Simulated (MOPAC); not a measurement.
CH7AlBN: property calculation

- system: CH7AlBN
- method: MNDO, closed shell, COSMO solvent (MOPAC 23.2.5)

The geometry comes from this level: GFN2-xTB.

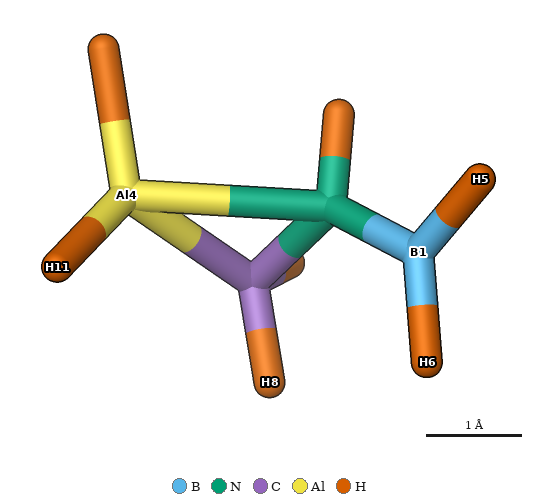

The structure as given in the input (stick view, seen at a tilt; atoms are numbered from 1 in the order of the input). Sticks mark near contacts.

**Summary**

```json
{"quantity": "outcome", "value": "converged"}
{"quantity": "heat of formation", "value": "8.15 kcal/mol"}
{"quantity": "basis functions", "value": "23"}
{"quantity": "HOMO", "value": "−9.85 eV"}
{"quantity": "LUMO", "value": "0.65 eV"}
{"quantity": "dipole moment", "value": "1.86 D"}
{"quantity": "hardware", "value": "1 thread of Arm Neoverse N1, 98 GiB of memory available, shared host"}
{"quantity": "peak memory", "value": "0.12 GiB"}
```

MOPAC's energies along a path are heats of formation.

**Input (ch7albn.mop)**
```
mndo scfcrt=1d-7 singlet eps=80 rsolv=0.5 pl vectors nspa=12 1scf aux(precision=6) t=10m threads=1
CH7AlBN, MNDO

B
N 1 r2
C 2 r3 1 a3
Al 3 r4 2 a4 1 d4
H 1 r5 2 a5 3 d5
H 1 r6 5 a6 2 d6
H 2 r7 1 a7 6 d7
H 3 r8 2 a8 7 d8
H 3 r9 8 a9 2 d9
H 4 r10 3 a10 8 d10
H 4 r11 10 a11 7 d11

r2 1.392777
r3 1.508018
a3 128.143720
r4 1.979785
a4 75.353730
d4 119.235670
r5 1.171937
a5 118.722410
d5 172.526700
r6 1.170354
a6 122.041110
d6 -179.211440
r7 1.015437
a7 118.081140
d7 -165.737900
r8 1.095629
a8 106.937710
d8 164.612400
r9 1.095763
a9 107.140420
d9 116.353340
r10 1.550704
a10 121.215620
d10 174.122820
r11 1.545012
a11 117.510720
d11 137.781920
```

Launched with:
```bash
mopac ch7albn.mop
```

**The program's output**
```
MOPAC v23.2.5
MNDO CALCULATION RESULTS

 *  MNDO       - The MNDO Hamiltonian to be used
 *  SINGLET    - SPIN STATE DEFINED AS A SINGLET
 *  EPS=80     - USE COSMO IMPLICIT SOLVATION MODEL
 *  RSOLV=  0.500
 *  NSPA=   12
 *  1SCF       - DO 1 SCF AND THEN STOP
 *  THREADS=1  - MULTI-THREADING NOT USED
 *  SCFCRT     - DEFAULT SCF CRITERION REPLACED BY   0.100E-06
 *  AUX        - OUTPUT AUXILIARY INFORMATION
 *  VECTORS    - FINAL EIGENVECTORS TO BE PRINTED
 *  PL         - MONITOR CONVERGENCE IN DENSITY MATRIX
mndo scfcrt=1d-7 singlet eps=80 rsolv=0.5 pl vectors nspa=12 1scf aux(precision=6) t=10m threads=1 SYMMETRY
 CH7AlBN, MNDO

  ATOM    CHEMICAL      BOND LENGTH      BOND ANGLE     TWIST ANGLE
 NUMBER    SYMBOL       (ANGSTROMS)      (DEGREES)       (DEGREES)
   (I)                     NA:I           NB:NA:I       NC:NB:NA:I       NA    NB    NC
     1       B          0.00000000       0.0000000       0.0000000        0     0     0
     2       N          1.39277700  *    0.0000000       0.0000000        1     0     0
     3       C          1.50801800  *  128.1437200  *    0.0000000        2     1     0
     4      Al          1.97978500  *   75.3537300  *  119.2356700  *     3     2     1
     5       H          1.17193700  *  118.7224100  *  172.5267000  *     1     2     3
     6       H          1.17035400  *  122.0411100  * -179.2114400  *     1     5     2
     7       H          1.01543700  *  118.0811400  * -165.7379000  *     2     1     6
     8       H          1.09562900  *  106.9377100  *  164.6124000  *     3     2     7
     9       H          1.09576300  *  107.1404200  *  116.3533400  *     3     8     2
    10       H          1.55070400  *  121.2156200  *  174.1228200  *     4     3     8
    11       H          1.54501200  *  117.5107200  *  137.7819200  *     4    10     7

          CARTESIAN COORDINATES

    NO.       ATOM           X           Y           Z

     1         B          0.0000      0.0000      0.0000
     2         N          1.3928      0.0000      0.0000
     3         C          2.3242      1.1860      0.0000
     4        Al          2.7507      0.2145      1.6715
     5         H         -0.5632     -1.0190     -0.1337
     6         H         -0.5715      1.0108      0.1464
     7         H          1.8708     -0.8277     -0.3429
     8         H          1.7012      2.0811      0.1049
     9         H          2.8146      1.2466     -0.9780
    10         H          3.5086     -1.1381      1.6438
    11         H          2.2117      0.7028      3.0346

           Empirical Formula: C H7 N B Al  =    11 atoms

      MOLECULAR POINT GROUP   :   C1

 SINGLET STATE CALCULATION

      RHF CALCULATION, NO. OF DOUBLY OCCUPIED LEVELS = 11

  SCF CRITERION =    0.1000E-06
 ITERATION   1 PLS= 0.100E+01 0.000E+00 ENERGY     3980.877796 DELTAE 3880.8777958
 ITERATION   2 PLS= 0.967E+00 0.000E+00 ENERGY       30.206272 DELTAE-3950.6715234
 ITERATION   3 PLS= 0.434E-01 0.000E+00 ENERGY       20.824018 DELTAE   -9.3822544
 ITERATION   4 PLS= 0.265E-01 0.000E+00 ENERGY        6.811182 DELTAE  -14.0128363
 ITERATION   5 PLS= 0.186E-01 0.000E+00 ENERGY       12.801269 DELTAE    5.9900877
 ITERATION   6 PLS= 0.721E-02 0.000E+00 ENERGY       12.694161 DELTAE   -0.1071082
 ITERATION   7 PLS= 0.370E-02 0.000E+00 ENERGY       12.593430 DELTAE   -0.1007309
 ITERATION   8 PLS= 0.841E-03 0.000E+00 ENERGY       12.653978 DELTAE    0.0605474
 ITERATION   9 PLS= 0.373E-03 0.000E+00 ENERGY       12.653701 DELTAE   -0.0002766
 ITERATION  10 PLS= 0.176E-03 0.000E+00 ENERGY       12.653577 DELTAE   -0.0001242
 ITERATION  11 PLS= 0.134E-04 0.000E+00 ENERGY       12.653635 DELTAE    0.0000585
 ITERATION  12 PLS= 0.655E-05 0.000E+00 ENERGY       12.653635 DELTAE   -0.0000001
 ITERATION   1 PLS= 0.329E-05 0.000E+00 ENERGY        8.850056 DELTAE  -91.1499436
 ITERATION   2 PLS= 0.258E-01 0.000E+00 ENERGY        8.351350 DELTAE   -0.4987060
 ITERATION   3 PLS= 0.126E-01 0.000E+00 ENERGY        8.228130 DELTAE   -0.1232208
 ITERATION   4 PLS= 0.779E-02 0.000E+00 ENERGY        8.042053 DELTAE   -0.1860769
 ITERATION   5 PLS= 0.101E-02 0.000E+00 ENERGY        8.152257 DELTAE    0.1102046
 ITERATION   6 PLS= 0.628E-03 0.000E+00 ENERGY        8.151744 DELTAE   -0.0005135
 ITERATION   7 PLS= 0.398E-03 0.000E+00 ENERGY        8.150959 DELTAE   -0.0007845
 ITERATION   8 PLS= 0.840E-04 0.000E+00 ENERGY        8.151430 DELTAE    0.0004703
 ITERATION   9 PLS= 0.469E-04 0.000E+00 ENERGY        8.151427 DELTAE   -0.0000023
 ITERATION  10 PLS= 0.284E-04 0.000E+00 ENERGY        8.151425 DELTAE   -0.0000028
 ITERATION  11 PLS= 0.545E-05 0.000E+00 ENERGY        8.151426 DELTAE    0.0000016
 ITERATION  12 PLS= 0.334E-05 0.000E+00 ENERGY        8.151426 DELTAE   -0.0000000

 -------------------------------------------------------------------------------
 mndo scfcrt=1d-7 singlet eps=80 rsolv=0.5 pl vectors nspa=12 1scf aux(precision=6) t=10m threads=1 SYMMETRY
 CH7AlBN, MNDO

     1SCF WAS SPECIFIED, SO BFGS WAS NOT USED
     SCF FIELD WAS ACHIEVED

                              MNDO CALCULATION

          FINAL HEAT OF FORMATION =          8.15143 KCAL/MOL =      34.10557 KJ/MOL
          VAN DER WAALS AREA      =        129.30 SQUARE ANGSTROMS

          DIELECTRIC ENERGY       =         -0.23156 EV
          COSMO AREA              =        129.30 SQUARE ANGSTROMS
          COSMO VOLUME            =        116.29 CUBIC ANGSTROMS

          IONIZATION POTENTIAL    =          9.853404 EV
          HOMO LUMO ENERGIES (EV) =         -9.853  0.647
          NO. OF FILLED LEVELS    =         11
          MOLECULAR WEIGHT        =         70.8645         POINT GROUP:  C1

          MOLECULAR DIMENSIONS (Angstroms)

            Atom       Atom       Distance
            H    10    H     6     4.84845
            H     9    H    11     3.97661
            H     5    H     8     3.73815

          SCF CALCULATIONS        =          2

          WALL-CLOCK TIME         =      0.023 SECONDS
          COMPUTATION TIME        =      0.024 SECONDS

  ATOM    CHEMICAL      BOND LENGTH      BOND ANGLE     TWIST ANGLE
 NUMBER    SYMBOL       (ANGSTROMS)      (DEGREES)       (DEGREES)
   (I)                     NA:I           NB:NA:I       NC:NB:NA:I       NA    NB    NC
     1       B          0.00000000       0.0000000       0.0000000        0     0     0
     2       N          1.39277700  *    0.0000000       0.0000000        1     0     0
     3       C          1.50801800  *  128.1437200  *    0.0000000        2     1     0
     4      Al          1.97978500  *   75.3537300  *  119.2356700  *     3     2     1
     5       H          1.17193700  *  118.7224100  *  172.5267000  *     1     2     3
     6       H          1.17035400  *  122.0411100  * -179.2114400  *     1     5     2
     7       H          1.01543700  *  118.0811400  * -165.7379000  *     2     1     6
     8       H          1.09562900  *  106.9377100  *  164.6124000  *     3     2     7
     9       H          1.09576300  *  107.1404200  *  116.3533400  *     3     8     2
    10       H          1.55070400  *  121.2156200  *  174.1228200  *     4     3     8
    11       H          1.54501200  *  117.5107200  *  137.7819200  *     4    10     7

                             CARTESIAN COORDINATES

   1    B        0.000000000     0.000000000     0.000000000
   2    N        1.392777000     0.000000000     0.000000000
   3    C        2.324183466     1.186001806     0.000000000
   4   Al        2.750747944     0.214499183     1.671458658
   5    H       -0.563193706    -1.019009787    -0.133672121
   6    H       -0.571536458     1.010768468     0.146361423
   7    H        1.870765014    -0.827696918    -0.342866696
   8    H        1.701170396     2.081131260     0.104885091
   9    H        2.814567467     1.246637730    -0.978030351
  10    H        3.508600169    -1.138119416     1.643785081
  11    H        2.211748102     0.702793621     3.034583667

           Empirical Formula: C H7 N B Al  =    11 atoms

      MOLECULAR POINT GROUP   :   C1

                EIGENVECTORS

   Root No.       3         4         5         6         7         8         9        10

                 3 A       4 A       5 A       6 A       7 A       8 A       9 A      10 A

               -20.988   -17.280   -15.697   -14.736   -13.315   -12.830   -12.242   -11.207

  S   B    1    0.5894   -0.2150    0.2000   -0.0534   -0.0139   -0.0129    0.0037    0.0039
  Px  B    1   -0.0269    0.2217   -0.4203    0.1220   -0.1545   -0.0251    0.0297    0.0153
  Py  B    1    0.0856    0.2469    0.0558   -0.2240   -0.0349    0.4488    0.2213   -0.0231
  Pz  B    1    0.0191    0.0840    0.0889    0.1384   -0.0393   -0.0143    0.2431   -0.0215
  S   N    2   -0.1980    0.1802   -0.0507   -0.0454    0.0036   -0.0358    0.0049   -0.0109
  Px  N    2   -0.4314   -0.1069    0.4585   -0.1617    0.1946    0.0097   -0.0396   -0.0249
  Py  N    2    0.2340    0.4892    0.0989   -0.2909   -0.0753   -0.1839   -0.2754    0.0508
  Pz  N    2    0.0629    0.2349    0.2312    0.4341   -0.0906   -0.2300    0.4826   -0.0132
  S   C    3    0.1132   -0.1176   -0.0292    0.0601   -0.0053   -0.0581    0.0328   -0.0097
  Px  C    3   -0.0359   -0.2840   -0.0190    0.0636   -0.3777   -0.0509    0.2999   -0.1085
  Py  C    3    0.1921   -0.1677   -0.3271    0.2748    0.2416    0.2230    0.0548    0.0566
  Pz  C    3   -0.0018    0.1872    0.2149    0.3494    0.2610   -0.0065    0.0376    0.0027
  S  Al    4   -0.0372    0.0186    0.2587    0.4048   -0.3302    0.1980   -0.2017   -0.0053
  Px Al    4    0.0042   -0.0757   -0.0524   -0.0718   -0.0726    0.0615   -0.0800    0.2644
  Py Al    4    0.0571    0.0217   -0.0245    0.0181    0.1037   -0.0693    0.0295   -0.3800
  Pz Al    4    0.0501    0.0058   -0.0968    0.0024   -0.0741    0.1782   -0.2769   -0.2267
  S   H    5    0.2247   -0.3513    0.2348    0.0746    0.1034   -0.4217   -0.2760    0.0261
  S   H    6    0.3138   -0.0365    0.3283   -0.2310    0.0458    0.4355    0.2493   -0.0369
  S   H    7   -0.3414   -0.3446    0.0277    0.0034    0.1712    0.2333    0.0500   -0.0356
  S   H    8    0.1793   -0.0383   -0.2014    0.2310    0.4257    0.1872   -0.0898    0.1124
  S   H    9    0.0549   -0.2960   -0.1906   -0.1863   -0.3870   -0.0618    0.1513   -0.0720
  S   H   10   -0.0346   -0.0275    0.1240    0.1821   -0.3180    0.2292   -0.2234    0.6233
  S   H   11    0.0118    0.0273    0.0798    0.2383   -0.2180    0.2466   -0.3729   -0.5522

   Root No.      11        12        13        14        15        16        17        18

                11 A      12 A      13 A      14 A      15 A      16 A      17 A      18 A

                -9.853     0.647     0.877     1.843     2.472     3.085     3.270     3.770

  S   B    1    0.0489   -0.0609    0.0044    0.3758   -0.3763   -0.0043    0.1428    0.2764
  Px  B    1    0.1182   -0.0365   -0.0002    0.1348   -0.0078   -0.0003   -0.0699   -0.2754
  Py  B    1    0.0558   -0.0403    0.0306   -0.0845   -0.0630    0.0171    0.0327    0.0190
  Pz  B    1   -0.2146    0.3079   -0.2350    0.5508    0.5797   -0.1097   -0.0961    0.1705
  S   N    2   -0.1101    0.0973   -0.0571   -0.3509    0.1317   -0.0627    0.0596    0.2516
  Px  N    2   -0.1714    0.0138   -0.0202   -0.0007   -0.1420   -0.0358    0.1214    0.2931
  Py  N    2    0.0027    0.0095   -0.0146   -0.0062    0.1041   -0.0196    0.0500    0.1150
  Pz  N    2   -0.4140    0.0658   -0.0510   -0.1655   -0.3337    0.0627    0.0900   -0.1694
  S   C    3    0.1707   -0.0791   -0.1452    0.1004    0.0167   -0.0478    0.0770   -0.1428
  Px  C    3    0.3489   -0.1176   -0.1625   -0.2222    0.1532   -0.2596    0.1820    0.3324
  Py  C    3   -0.1438    0.0266    0.0962   -0.2655    0.1192    0.0893   -0.0449    0.4003
  Pz  C    3    0.5046   -0.1495   -0.2360   -0.0518    0.0813   -0.0495    0.3021   -0.1431
  S  Al    4    0.1619    0.2395    0.6748    0.0482    0.0729   -0.0185   -0.0043    0.0277
  Px Al    4    0.1530    0.7401   -0.2568   -0.1233   -0.3020   -0.3528   -0.0306   -0.0933
  Py Al    4    0.2688    0.4082   -0.1350   -0.0650   -0.0514    0.6975   -0.0927    0.1407
  Pz Al    4   -0.2537    0.1443   -0.0743   -0.0088    0.1349    0.0569    0.7907   -0.1374
  S   H    5   -0.0863    0.0501   -0.0118   -0.2834    0.3057    0.0015   -0.1088   -0.2454
  S   H    6   -0.0151    0.0411   -0.0082   -0.2649    0.2706   -0.0026   -0.1424   -0.3193
  S   H    7    0.0218    0.0152   -0.0346    0.2626   -0.0511    0.1227    0.0201   -0.2836
  S   H    8   -0.1644    0.0186   -0.0066   -0.0115   -0.0483   -0.1951    0.0326    0.0248
  S   H    9   -0.2143    0.0017    0.0260   -0.0565   -0.0187    0.1292    0.1070   -0.1346
  S   H   10   -0.0698   -0.1514   -0.3710   -0.0289    0.0346    0.4145   -0.0246    0.0764
  S   H   11   -0.1521   -0.1453   -0.3743   -0.0381   -0.1533   -0.2045   -0.3504    0.0124

              NET ATOMIC CHARGES AND DIPOLE CONTRIBUTIONS

  ATOM NO.   TYPE          CHARGE      No. of ELECS.   s-Pop       p-Pop
    1          B           0.068717        2.9313     1.20188     1.72940
    2          N          -0.300376        5.3004     1.48116     3.81921
    3          C          -0.079698        4.0797     1.29684     2.78286
    4         Al           0.767598        2.2324     0.95063     1.28177
    5          H          -0.042283        1.0423     1.04228
    6          H          -0.043387        1.0434     1.04339
    7          H           0.187290        0.8127     0.81271
    8          H           0.005143        0.9949     0.99486
    9          H           0.011467        0.9885     0.98853
   10          H          -0.295191        1.2952     1.29519
   11          H          -0.279278        1.2793     1.27928
 DIPOLE           X         Y         Z       TOTAL
 POINT-CHG.     1.414     0.380    -0.602     1.583
 HYBRID        -0.446    -0.258    -0.977     1.105
 SUM            0.968     0.121    -1.579     1.856

          ATOMIC ORBITAL ELECTRON POPULATIONS

     Atom    s        px        py        pz
    1  B   1.20188   0.68200   0.76362   0.28378
    2  N   1.48116   1.14316   1.14149   1.53456
    3  C   1.29684   0.92976   0.79581   1.05729
    4 Al   0.95063   0.25512   0.49350   0.53315
    5  H   1.04228
    6  H   1.04339
    7  H   0.81271
    8  H   0.99486
    9  H   0.98853
   10  H   1.29519
   11  H   1.27928

 *                    *
 * JOB ENDED NORMALLY *
 *                    *

 TOTAL JOB TIME:             0.03 SECONDS

 == MOPAC DONE ==
```

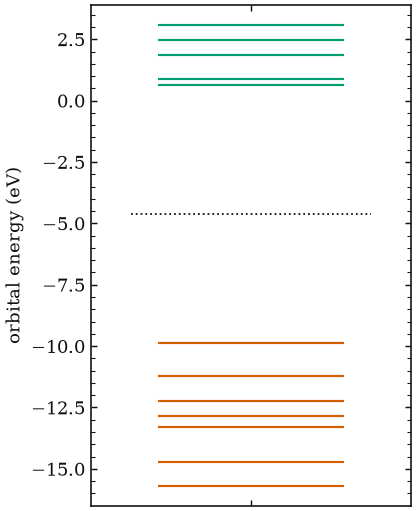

Orbital energies near the frontier; the dotted line parts filled from empty levels, and levels within 0.02 eV of each other stand side by side. Highest filled −9.85 eV, lowest empty 0.65 eV, 10.50 eV apart.
